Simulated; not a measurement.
# C9H17N: relaxing the atoms and harmonic vibrations

The task, for C9H17N: 3 runs in a chain (relaxing the atoms and harmonic vibrations).

Method: DFT PBE+D3(BJ), Gaussian basis def2-SVP, and further levels as typed in the inputs.

### Step 1. The structure to begin with

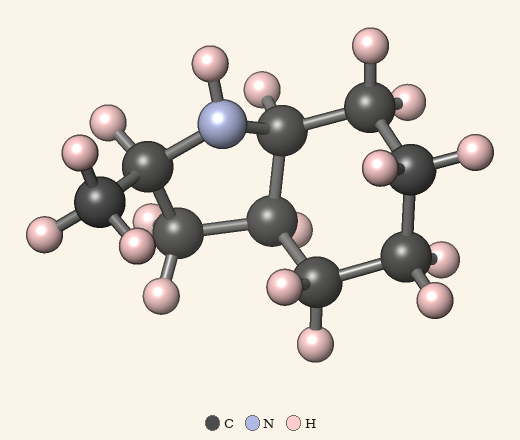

The starting structure, seen face on (carbon dark grey, nitrogen light blue, hydrogen pink).

Structure file:

```xyz
27

C    -2.7288    0.4153    1.1359
C    -1.9983    0.1301   -0.1668
C    -1.3684   -1.2694   -0.2079
C     0.1190   -1.0260   -0.4814
C     0.9293   -1.0706    0.8254
C     2.3144   -0.4573    0.6604
C     2.2182    0.9761    0.1500
C     1.4727    1.0367   -1.1798
C     0.1099    0.3491   -1.1492
N    -0.8821    1.0683   -0.3443
H    -3.5527   -0.2923    1.2770
H    -2.0614    0.3300    2.0007
H    -3.1512    1.4260    1.1345
H    -2.7009    0.2331   -1.0033
H    -1.5356   -1.8511    0.7051
H    -1.8023   -1.8336   -1.0429
H     0.5152   -1.7841   -1.1678
H     1.0252   -2.1108    1.1590
H     0.4018   -0.5384    1.6274
H     2.9062   -1.0616   -0.0378
H     2.8396   -0.4709    1.6220
H     1.7088    1.6012    0.8932
H     3.2252    1.3895    0.0238
H     1.3637    2.0824   -1.4923
H     2.0894    0.5482   -1.9456
H    -0.2649    0.2646   -2.1785
H    -1.1919    1.9156   -0.8169
```

### Step 2. Relaxing the atoms: C9H17N

input.yaml

```yaml
relax:
  f_tol: 0.01
  max_steps: 200
crystal:
  periodic: [false, false, false]
  atoms:
    - { symbol: C, position_ang: [-2.728832, 0.415289, 1.135935] }
    - { symbol: C, position_ang: [-1.998323, 0.130065, -0.166756] }
    - { symbol: C, position_ang: [-1.368447, -1.269389, -0.207875] }
    - { symbol: C, position_ang: [0.11899, -1.026019, -0.481416] }
    - { symbol: C, position_ang: [0.92933, -1.070551, 0.825369] }
    - { symbol: C, position_ang: [2.314406, -0.457256, 0.660352] }
    - { symbol: C, position_ang: [2.218165, 0.976064, 0.149981] }
    - { symbol: C, position_ang: [1.472727, 1.036729, -1.179787] }
    - { symbol: C, position_ang: [0.109871, 0.349095, -1.149157] }
    - { symbol: "N", position_ang: [-0.882079, 1.068278, -0.344335] }
    - { symbol: H, position_ang: [-3.552668, -0.292327, 1.277048] }
    - { symbol: H, position_ang: [-2.061359, 0.329968, 2.000675] }
    - { symbol: H, position_ang: [-3.151172, 1.42604, 1.134537] }
    - { symbol: H, position_ang: [-2.700942, 0.233074, -1.003281] }
    - { symbol: H, position_ang: [-1.535601, -1.851075, 0.705078] }
    - { symbol: H, position_ang: [-1.802307, -1.833576, -1.0429] }
    - { symbol: H, position_ang: [0.515233, -1.784146, -1.167751] }
    - { symbol: H, position_ang: [1.025195, -2.110846, 1.158954] }
    - { symbol: H, position_ang: [0.401753, -0.53845, 1.627355] }
    - { symbol: H, position_ang: [2.906214, -1.061608, -0.037771] }
    - { symbol: H, position_ang: [2.839577, -0.470933, 1.622017] }
    - { symbol: H, position_ang: [1.708773, 1.601189, 0.893229] }
    - { symbol: H, position_ang: [3.225238, 1.389545, 0.023795] }
    - { symbol: H, position_ang: [1.363724, 2.082363, -1.492346] }
    - { symbol: H, position_ang: [2.08936, 0.548232, -1.945572] }
    - { symbol: H, position_ang: [-0.26494, 0.264602, -2.17845] }
    - { symbol: H, position_ang: [-1.191885, 1.915645, -0.816928] }
basis:
  gaussian: { orbitals: def2-SVP }
hamiltonian:
  xc: pbe
  dispersion: d3bj
```

Run with:

```console
$ dft run input.yaml --threads 2 --pin off --max-ram 6144MiB --backend cpu --events-out ev --progress --plain --runs-dir out
```

The program printed:

```text
Warning: RAYON_NUM_THREADS=2 ignored (pool sized by the plan → 2); use --threads N
The last accepted step is kept in <dir> (removed where the run ends without a failure and the disk answers)
Engine: dft, x86_64-unknown-linux-gnu
Functional definition: PBE
  parameter kappa = 0.804
  parameter beta = 0.06672455060314922
  exchange = pbe_x(kappa = kappa, mu = beta*pi^2/3)
  correlation = pbe_c(beta = beta)
2580 factors; their error is unknown
mean field evaluation 1: about -11054.0711 eV, gradient 9.5e1 eV
mean field evaluation 2: about -11003.1591 eV, gradient 1.7e2 eV
mean field evaluation 4: about -11077.5829 eV, gradient 1.2e1 eV
mean field evaluation 8: about -11077.8704 eV, gradient 3.2e-1 eV
mean field evaluation 16: about -11077.7223 eV, gradient 4.6e-3 eV
mean field -11077.72229992 eV, -407.0987857723 hartree, gradient 2.0e-5 eV, S^2 0.000000; 0 other end points of the search recorded, 0 dependent functions left out
the calculation of the forces begins
reference -11077.72234174 eV, -407.0987873091 hartree; 39, 39 occupied and 186, 186 virtual orbitals, 2580 factors
relax step   1: F+E_penalty+E_count = -11078.51109525 eV  Δ(F+E_penalty+E_count) = +0.000e0 eV  max|allowed force component| = 8.373e-1 eV/Å  Δτ_max = 0.0000 Å  (31 SCF iters, accepted)
these checks for a lower state are left out or cut short: starts, cluster_reference, orbital_swaps, neighbouring_geometries, increment
2580 factors; their error is unknown
mean field -11077.85788578 eV, -407.1037684605 hartree, gradient 1.3e-5 eV, S^2 0.000000; 0 other end points of the search recorded, 0 dependent functions left out
the calculation of the forces begins
reference -11077.85792802 eV, -407.1037700128 hartree; 39, 39 occupied and 186, 186 virtual orbitals, 2580 factors
relax step   2: F+E_penalty+E_count = -11078.64122660 eV  Δ(F+E_penalty+E_count) = -1.301e-1 eV  max|allowed force component| = 2.574e-1 eV/Å  Δτ_max = 0.0676 Å  (30 SCF iters, accepted)
these checks for a lower state are left out or cut short: starts, cluster_reference, orbital_swaps, neighbouring_geometries, increment
2580 factors; their error is unknown
mean field evaluation 32: about -11077.8722 eV, gradient 5.2e-4 eV
mean field -11077.87221033 eV, -407.1042948783 hartree, gradient 1.3e-5 eV, S^2 0.000000; 0 other end points of the search recorded, 0 dependent functions left out
the calculation of the forces begins
reference -11077.87225265 eV, -407.1042964335 hartree; 39, 39 occupied and 186, 186 virtual orbitals, 2580 factors
relax step   3: F+E_penalty+E_count = -11078.65543953 eV  Δ(F+E_penalty+E_count) = -1.421e-2 eV  max|allowed force component| = 1.724e-1 eV/Å  Δτ_max = 0.0424 Å  (31 SCF iters, accepted)
these checks for a lower state are left out or cut short: starts, cluster_reference, orbital_swaps, neighbouring_geometries, increment
2580 factors; their error is unknown
mean field -11077.87385908 eV, -407.1043554685 hartree, gradient 1.3e-5 eV, S^2 0.000000; 0 other end points of the search recorded, 0 dependent functions left out
the calculation of the forces begins
reference -11077.87390141 eV, -407.1043570241 hartree; 39, 39 occupied and 186, 186 virtual orbitals, 2580 factors
relax step   4: F+E_penalty+E_count = -11078.65705527 eV  Δ(F+E_penalty+E_count) = -1.616e-3 eV  max|allowed force component| = 1.036e-1 eV/Å  Δτ_max = 0.0129 Å  (31 SCF iters, accepted)
these checks for a lower state are left out or cut short: starts, cluster_reference, orbital_swaps, neighbouring_geometries, increment
2580 factors; their error is unknown
mean field -11077.87497763 eV, -407.1043965746 hartree, gradient 1.3e-5 eV, S^2 0.000000; 0 other end points of the search recorded, 0 dependent functions left out
the calculation of the forces begins
reference -11077.87501997 eV, -407.1043981305 hartree; 39, 39 occupied and 186, 186 virtual orbitals, 2580 factors
relax step   5: F+E_penalty+E_count = -11078.65822360 eV  Δ(F+E_penalty+E_count) = -1.168e-3 eV  max|allowed force component| = 1.423e-2 eV/Å  Δτ_max = 0.0294 Å  (31 SCF iters, accepted)
these checks for a lower state are left out or cut short: starts, cluster_reference, orbital_swaps, neighbouring_geometries, increment
2580 factors; their error is unknown
mean field -11077.87544022 eV, -407.1044135743 hartree, gradient 1.3e-5 eV, S^2 0.000000; 0 other end points of the search recorded, 0 dependent functions left out
the calculation of the forces begins
reference -11077.87548258 eV, -407.1044151310 hartree; 39, 39 occupied and 186, 186 virtual orbitals, 2580 factors
relax step   6: F+E_penalty+E_count = -11078.65841367 eV  Δ(F+E_penalty+E_count) = -1.901e-4 eV  max|allowed force component| = 8.351e-3 eV/Å  Δτ_max = 0.0142 Å  (31 SCF iters, accepted)
these checks for a lower state are left out or cut short: starts, cluster_reference, orbital_swaps, neighbouring_geometries, increment
2580 factors; their error is unknown
mean field -11077.87664166 eV, -407.1044577267 hartree, gradient 1.3e-5 eV, S^2 0.000000; 0 other end points of the search recorded, 0 dependent functions left out
the calculation of the forces begins
reference -11077.87668409 eV, -407.1044592860 hartree; 39, 39 occupied and 186, 186 virtual orbitals, 2580 factors
relax step   7: F+E_penalty+E_count = -11078.65873442 eV  Δ(F+E_penalty+E_count) = -3.208e-4 eV  max|allowed force component| = 1.754e-2 eV/Å  Δτ_max = 0.0427 Å  (30 SCF iters, accepted)
these checks for a lower state are left out or cut short: starts, cluster_reference, orbital_swaps, neighbouring_geometries, increment
2580 factors; their error is unknown
mean field evaluation 64: about -11078.0299 eV, gradient 1.2e0 eV
mean field -11077.87724647 eV, -407.1044799530 hartree, gradient 1.3e-5 eV, S^2 0.000000; 0 other end points of the search recorded, 0 dependent functions left out
the calculation of the forces begins
reference -11077.87728894 eV, -407.1044815137 hartree; 39, 39 occupied and 186, 186 virtual orbitals, 2580 factors
relax step   8: F+E_penalty+E_count = -11078.65886566 eV  Δ(F+E_penalty+E_count) = -1.312e-4 eV  max|allowed force component| = 2.205e-2 eV/Å  Δτ_max = 0.0273 Å  (31 SCF iters, accepted)
these checks for a lower state are left out or cut short: starts, cluster_reference, orbital_swaps, neighbouring_geometries, increment
2580 factors; their error is unknown
mean field -11077.87758667 eV, -407.1044924551 hartree, gradient 1.3e-5 eV, S^2 0.000000; 0 other end points of the search recorded, 0 dependent functions left out
the calculation of the forces begins
reference -11077.87762917 eV, -407.1044940168 hartree; 39, 39 occupied and 186, 186 virtual orbitals, 2580 factors
relax step   9: F+E_penalty+E_count = -11078.65892219 eV  Δ(F+E_penalty+E_count) = -5.653e-5 eV  max|allowed force component| = 1.209e-2 eV/Å  Δτ_max = 0.0219 Å  (31 SCF iters, accepted)
these checks for a lower state are left out or cut short: starts, cluster_reference, orbital_swaps, neighbouring_geometries, increment
2580 factors; their error is unknown
mean field -11077.87753755 eV, -407.1044906499 hartree, gradient 1.3e-5 eV, S^2 0.000000; 0 other end points of the search recorded, 0 dependent functions left out
the calculation of the forces begins
reference -11077.87758004 eV, -407.1044922113 hartree; 39, 39 occupied and 186, 186 virtual orbitals, 2580 factors
relax step  10: F+E_penalty+E_count = -11078.65893883 eV  Δ(F+E_penalty+E_count) = -1.664e-5 eV  max|allowed force component| = 7.127e-3 eV/Å  Δτ_max = 0.0034 Å  (32 SCF iters, accepted)
2580 factors; their error is unknown
mean field evaluation 96: about -11078.0082 eV, gradient 3.6e0 eV
mean field -11077.87753755 eV, -407.1044906499 hartree, gradient 1.3e-5 eV, S^2 0.000000; 1 other end points of the search recorded, 0 dependent functions left out
the calculation of the forces begins
reference -11077.87758004 eV, -407.1044922113 hartree; 39, 39 occupied and 186, 186 virtual orbitals, 2580 factors
Total energy: -11078.65898132 eV, -407.1332081786 hartree
Atom 0 at    -2.818763     0.437312     1.107029 Å, force     0.000562    -0.002445     0.002880 eV/Å
Atom 1 at    -2.008675     0.134857    -0.150855 Å, force    -0.001118     0.002560    -0.002540 eV/Å
Atom 2 at    -1.370937    -1.289750    -0.192233 Å, force    -0.004387    -0.007127     0.000906 eV/Å
Atom 3 at     0.130949    -1.057546    -0.479400 Å, force    -0.004518     0.000533     0.002233 eV/Å
Atom 4 at     0.971482    -1.083705     0.811539 Å, force    -0.000370     0.003113    -0.002585 eV/Å
Atom 5 at     2.359478    -0.461565     0.632230 Å, force     0.003136    -0.001059     0.002338 eV/Å
Atom 6 at     2.239351     0.987459     0.145711 Å, force    -0.000586    -0.000064    -0.000303 eV/Å
Atom 7 at     1.483170     1.045839    -1.185333 Å, force    -0.000783     0.002762     0.000624 eV/Å
Atom 8 at     0.120267     0.347253    -1.130387 Å, force     0.002255     0.002038     0.001773 eV/Å
Atom 9 at    -0.851407     1.029868    -0.279729 Å, force     0.004759    -0.000167    -0.003563 eV/Å
Atom 10 at    -3.686883    -0.247061     1.199228 Å, force    -0.000330     0.000649     0.000434 eV/Å
Atom 11 at    -2.182603     0.327182     2.008747 Å, force    -0.001131     0.000118    -0.001303 eV/Å
Atom 12 at    -3.210388     1.475657     1.092901 Å, force     0.000918    -0.001160    -0.000974 eV/Å
Atom 13 at    -2.691043     0.228057    -1.036231 Å, force     0.000936    -0.001682     0.000981 eV/Å
Atom 14 at    -1.519789    -1.830814     0.764854 Å, force    -0.000067     0.000849    -0.001498 eV/Å
Atom 15 at    -1.847131    -1.899539    -0.984802 Å, force     0.000306     0.001330     0.001179 eV/Å
Atom 16 at     0.536694    -1.804820    -1.193843 Å, force    -0.000711     0.000156     0.000312 eV/Å
Atom 17 at     1.047304    -2.131031     1.174625 Å, force     0.000045     0.000337    -0.000562 eV/Å
Atom 18 at     0.429465    -0.514888     1.596754 Å, force     0.000197    -0.000285    -0.000275 eV/Å
Atom 19 at     2.946205    -1.052878    -0.108071 Å, force    -0.000254     0.000444     0.000416 eV/Å
Atom 20 at     2.925472    -0.507893     1.586386 Å, force     0.000772     0.000120    -0.000421 eV/Å
Atom 21 at     1.686102     1.581048     0.904626 Å, force     0.000023    -0.000371    -0.000875 eV/Å
Atom 22 at     3.241376     1.452498     0.035622 Å, force    -0.000312    -0.000567     0.000326 eV/Å
Atom 23 at     1.346756     2.097555    -1.519978 Å, force     0.000602     0.000231    -0.000624 eV/Å
Atom 24 at     2.088422     0.550277    -1.976194 Å, force    -0.000231     0.000187     0.000525 eV/Å
Atom 25 at    -0.253051     0.231217    -2.185463 Å, force    -0.001361     0.000121     0.000486 eV/Å
Atom 26 at    -1.111821     1.955414    -0.637735 Å, force     0.001647    -0.000619     0.000111 eV/Å
Dipole moment:    -0.078694     0.039246    -0.144703 e Å
```

It took 65 s on 2 threads of Intel Xeon Platinum 8488C (Sapphire Rapids), shared host; peak memory 0.41 GiB.

Relaxation path:

| step | E - E(step 1) (eV) | largest force component (eV/Å) |
| --- | --- | --- |
| 1 | 0.0000 | 0.8373 |
| 2 | -0.1301 | 0.2574 |
| 3 | -0.1443 | 0.1724 |
| 4 | -0.1460 | 0.1036 |
| 5 | -0.1471 | 0.0142 |
| 6 | -0.1473 | 0.0084 |
| 7 | -0.1476 | 0.0175 |
| 8 | -0.1478 | 0.0221 |
| 9 | -0.1478 | 0.0121 |
| 10 | -0.1478 | 0.0071 |

Step 1 is the start.

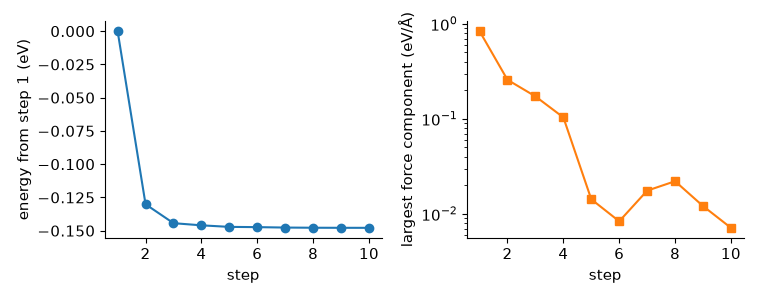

Energy and largest force along the relaxation.

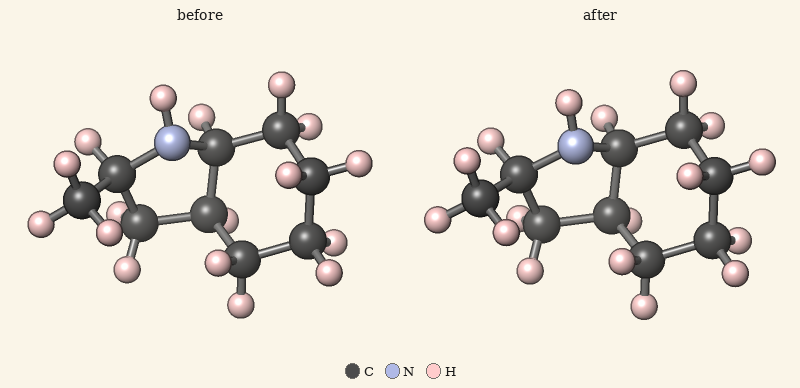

The structure before (left) and after (right) the relaxation, drawn at the same scale.

Before: Bond lengths (14 of 28 bonds, heavy atoms first): C1–C2 1.521 Å, C2–C3 1.535 Å, C3–C4 1.532 Å, C4–C5 1.538 Å, C5–C6 1.524 Å, C6–C7 1.525 Å, C7–C8 1.526 Å, C4–C9 1.529 Å, C8–C9 1.527 Å, C2–N10 1.469 Å, C9–N10 1.466 Å, C1–H11 1.095 Å, C1–H12 1.096 Å, C1–H13 1.095 Å. Angles (14 of 57 angles, heavy atoms first): C1–C2–C3 113.0°, C1–C2–N10 110.4°, C3–C2–N10 105.5°, C2–C3–C4 105.0°, C3–C4–C5 110.8°, C3–C4–C9 102.4°, C5–C4–C9 113.6°, C4–C5–C6 112.0°, C5–C6–C7 110.9°, C6–C7–C8 111.1°, C7–C8–C9 113.6°, C4–C9–C8 114.1°, C4–C9–N10 101.9°, C8–C9–N10 113.2°.

After: Bond lengths (14 of 28 bonds, heavy atoms first): C1–C2 1.526 Å, C2–C3 1.561 Å, C3–C4 1.547 Å, C4–C5 1.541 Å, C5–C6 1.532 Å, C6–C7 1.533 Å, C7–C8 1.532 Å, C4–C9 1.548 Å, C8–C9 1.532 Å, C2–N10 1.469 Å, C9–N10 1.461 Å, C1–H11 1.109 Å, C1–H12 1.109 Å, C1–H13 1.110 Å. Angles (14 of 57 angles, heavy atoms first): C1–C2–C3 114.8°, C1–C2–N10 111.7°, C3–C2–N10 103.4°, C2–C3–C4 105.3°, C3–C4–C5 111.8°, C3–C4–C9 102.0°, C5–C4–C9 111.8°, C4–C5–C6 112.9°, C5–C6–C7 110.5°, C6–C7–C8 110.5°, C7–C8–C9 113.0°, C4–C9–C8 115.0°, C4–C9–N10 100.6°, C8–C9–N10 113.5°.

### Step 3. Relaxing the atoms: B3LYP+D3(BJ), Gaussian basis def2-TZVP

It takes the final geometry of step 2.

input.yaml

```yaml
relax:
  f_tol: 0.001
  max_steps: 200
crystal:
  periodic: [false, false, false]
  atoms:
    - { symbol: C, position_ang: [-2.81876281, 0.43731207, 1.10702925] }
    - { symbol: C, position_ang: [-2.00867482, 0.13485656, -0.15085466] }
    - { symbol: C, position_ang: [-1.3709374, -1.28974974, -0.19223339] }
    - { symbol: C, position_ang: [0.13094903, -1.05754613, -0.47939999] }
    - { symbol: C, position_ang: [0.97148182, -1.08370543, 0.81153867] }
    - { symbol: C, position_ang: [2.35947774, -0.46156548, 0.63222954] }
    - { symbol: C, position_ang: [2.23935069, 0.98745906, 0.14571083] }
    - { symbol: C, position_ang: [1.48317035, 1.0458386, -1.18533261] }
    - { symbol: C, position_ang: [0.12026743, 0.34725343, -1.13038741] }
    - { symbol: "N", position_ang: [-0.85140749, 1.02986777, -0.27972906] }
    - { symbol: H, position_ang: [-3.68688338, -0.24706077, 1.19922847] }
    - { symbol: H, position_ang: [-2.18260345, 0.32718166, 2.00874688] }
    - { symbol: H, position_ang: [-3.21038769, 1.47565741, 1.09290132] }
    - { symbol: H, position_ang: [-2.69104336, 0.22805737, -1.03623074] }
    - { symbol: H, position_ang: [-1.51978922, -1.83081449, 0.76485445] }
    - { symbol: H, position_ang: [-1.84713094, -1.8995389, -0.98480171] }
    - { symbol: H, position_ang: [0.53669354, -1.80482018, -1.19384314] }
    - { symbol: H, position_ang: [1.04730427, -2.13103102, 1.17462474] }
    - { symbol: H, position_ang: [0.42946477, -0.51488757, 1.59675369] }
    - { symbol: H, position_ang: [2.94620488, -1.05287816, -0.10807063] }
    - { symbol: H, position_ang: [2.92547223, -0.5078934, 1.58638629] }
    - { symbol: H, position_ang: [1.68610234, 1.58104793, 0.90462632] }
    - { symbol: H, position_ang: [3.24137622, 1.45249808, 0.03562202] }
    - { symbol: H, position_ang: [1.34675635, 2.09755485, -1.51997789] }
    - { symbol: H, position_ang: [2.08842234, 0.55027683, -1.97619384] }
    - { symbol: H, position_ang: [-0.25305126, 0.23121746, -2.18546288] }
    - { symbol: H, position_ang: [-1.11182115, 1.95541421, -0.63773453] }
basis:
  gaussian: { orbitals: def2-TZVP }
hamiltonian:
  xc: { name: B3LYP }
  dispersion: d3bj
```

Run with:

```console
$ dft run input.yaml --threads 2 --pin off --max-ram 6144MiB --backend cpu --events-out ev --progress --plain --runs-dir out
```

The program printed, shortened:

```text
Warning: RAYON_NUM_THREADS=2 ignored (pool sized by the plan → 2); use --threads N
[...]
Functional definition: B3LYP
[...]
2523 factors; their error is unknown
[...]
mean field -11104.99261702 eV, -408.1009514410 hartree, gradient 4.4e-5 eV, S^2 0.000000; 0 other end points of the search recorded, 0 dependent functions left out
[...]
reference -11104.99301066 eV, -408.1009659072 hartree; 39, 39 occupied and 373, 373 virtual orbitals, 2523 factors
relax step   1: F+E_penalty+E_count = -11106.27866569 eV  Δ(F+E_penalty+E_count) = +0.000e0 eV  max|allowed force component| = 5.513e-1 eV/Å  Δτ_max = 0.0000 Å  (32 SCF iters, accepted)
[...]
relax step   3: F+E_penalty+E_count = -11106.37208414 eV  Δ(F+E_penalty+E_count) = -9.092e-3 eV  max|allowed force component| = 4.224e-2 eV/Å  Δτ_max = 0.0132 Å  (33 SCF iters, accepted)
[...]
Atom 17 at     1.046429    -2.115078     1.158596 Å, force     0.000014    -0.000015     0.000011 eV/Å
Atom 18 at     0.451734    -0.521819     1.591169 Å, force     0.000110    -0.000002    -0.000020 eV/Å
Atom 19 at     2.925009    -1.053001    -0.118271 Å, force    -0.000052     0.000013     0.000051 eV/Å
Atom 20 at     2.923407    -0.523689     1.555810 Å, force    -0.000002     0.000010     0.000016 eV/Å
Atom 21 at     1.719918     1.560969     0.909325 Å, force    -0.000002    -0.000017    -0.000055 eV/Å
Atom 22 at     3.233027     1.422630     0.023666 Å, force     0.000018    -0.000022     0.000080 eV/Å
Atom 23 at     1.332441     2.092731    -1.475722 Å, force    -0.000049    -0.000083     0.000013 eV/Å
Atom 24 at     2.070282     0.579569    -1.958786 Å, force    -0.000049    -0.000051    -0.000054 eV/Å
Atom 25 at    -0.241213     0.234877    -2.158348 Å, force     0.000050    -0.000113    -0.000046 eV/Å
Atom 26 at    -1.131018     1.937538    -0.674252 Å, force    -0.000136    -0.000031    -0.000047 eV/Å
Dipole moment:    -0.069163    -0.000328    -0.174110 e Å
```

It took 4.7 min on 2 threads of Intel Xeon Platinum 8488C (Sapphire Rapids), shared host; peak memory 1.4 GiB.

Relaxation path:

```csv
step,energy from step 1 (eV),largest force component (eV/Å)
1,0.0000,0.5513
2,-0.0843,0.1894
3,-0.0934,0.0422
4,-0.0935,0.0180
5,-0.0936,0.0058
6,-0.0936,0.0022
7,-0.0936,0.0022
8,-0.0936,0.0013
9,-0.0936,0.0010
10,-0.0936,0.0006
```

Step 1 is the start.

Before: Bond lengths (14 of 28 bonds, heavy atoms first): C1–C2 1.526 Å, C2–C3 1.561 Å, C3–C4 1.547 Å, C4–C5 1.541 Å, C5–C6 1.532 Å, C6–C7 1.533 Å, C7–C8 1.532 Å, C4–C9 1.548 Å, C8–C9 1.532 Å, C2–N10 1.469 Å, C9–N10 1.461 Å, C1–H11 1.109 Å, C1–H12 1.109 Å, C1–H13 1.110 Å. Angles (14 of 57 angles, heavy atoms first): C1–C2–C3 114.8°, C1–C2–N10 111.7°, C3–C2–N10 103.4°, C2–C3–C4 105.3°, C3–C4–C5 111.8°, C3–C4–C9 102.0°, C5–C4–C9 111.8°, C4–C5–C6 112.9°, C5–C6–C7 110.5°, C6–C7–C8 110.5°, C7–C8–C9 113.0°, C4–C9–C8 115.0°, C4–C9–N10 100.6°, C8–C9–N10 113.5°.

After: Bond lengths (14 of 28 bonds, heavy atoms first): C1–C2 1.520 Å, C2–C3 1.553 Å, C3–C4 1.542 Å, C4–C5 1.534 Å, C5–C6 1.527 Å, C6–C7 1.528 Å, C7–C8 1.527 Å, C4–C9 1.539 Å, C8–C9 1.526 Å, C2–N10 1.469 Å, C9–N10 1.461 Å, C1–H11 1.092 Å, C1–H12 1.091 Å, C1–H13 1.092 Å. Angles (14 of 57 angles, heavy atoms first): C1–C2–C3 114.5°, C1–C2–N10 111.7°, C3–C2–N10 103.6°, C2–C3–C4 105.5°, C3–C4–C5 111.7°, C3–C4–C9 102.3°, C5–C4–C9 112.1°, C4–C5–C6 112.7°, C5–C6–C7 110.3°, C6–C7–C8 110.6°, C7–C8–C9 113.3°, C4–C9–C8 115.2°, C4–C9–N10 101.1°, C8–C9–N10 113.5°.

(Continued in part 2 of 2.)
